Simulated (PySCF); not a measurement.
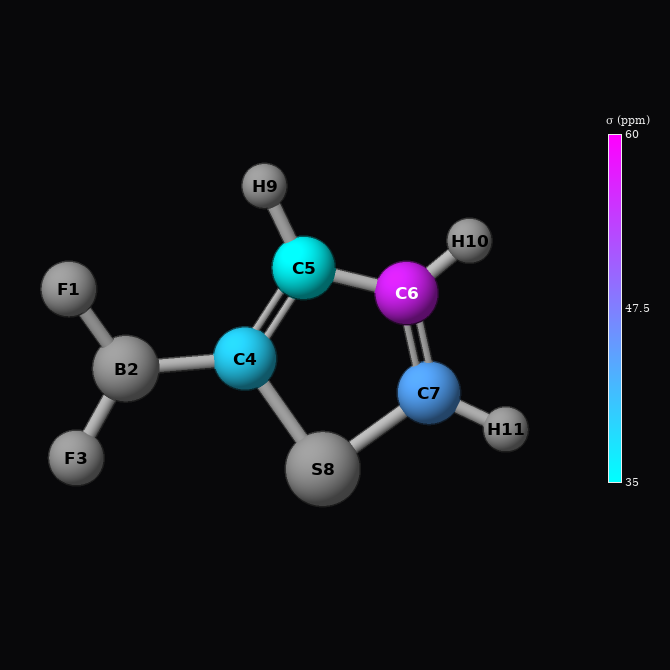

Atoms are coloured by their isotropic NMR shieldings (C only, the others grey). Geometry: a frame of a GFN2-xTB molecular-dynamics simulation, not a minimum. Level of theory: GIAO PBE0/pcSseg-1 NMR shielding, non-relativistic, gas phase (PySCF 2.14.0).

Give the isotropic NMR shieldings of the C atoms atom by atom.

| atom | σ (ppm) |
| --- | --- |
| C4 | 38.9 |
| C5 | 35.3 |
| C6 | 56.5 |
| C7 | 43.5 |

The PBE0/pcSseg-1 NMR shielding run behind this (11 atoms in its input) took 40 s of wall time on one thread (processor not recorded).
